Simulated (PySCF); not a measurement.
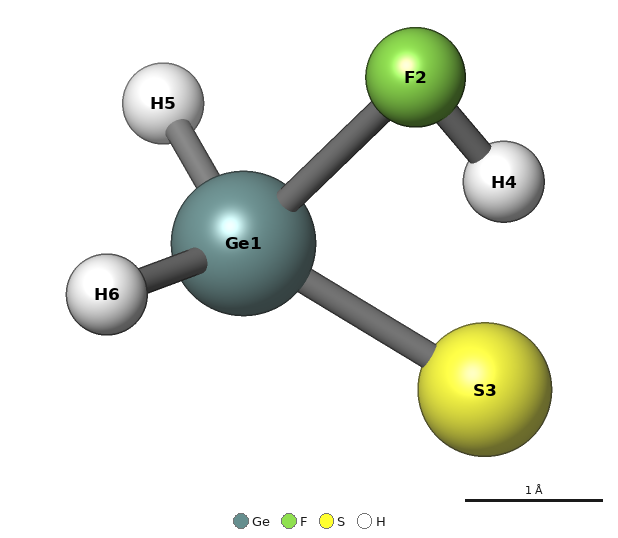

Orthographic view with a scale bar. The computed structure is the end point of a PBE0-D4/def2-TZVP saddle-point search.

Reconstruct the coordinates (Å) as seen: x to the right, y up, z towards the viewer, origin at the mean of the atomic positions.

```xyz
6
FGeH3S
Ge  -0.56  -0.21  -0.25
F    0.70   1.01   0.81
S    1.21  -1.28  -0.61
H    1.35   0.24   0.43
H   -1.14   0.81  -1.23
H   -1.55  -0.58   0.86
```

Timing: the calculation behind this (6 atoms in its input) needed 14 s (wall time) on 4 threads of AMD EPYC 9R45. The host was shared with other jobs.
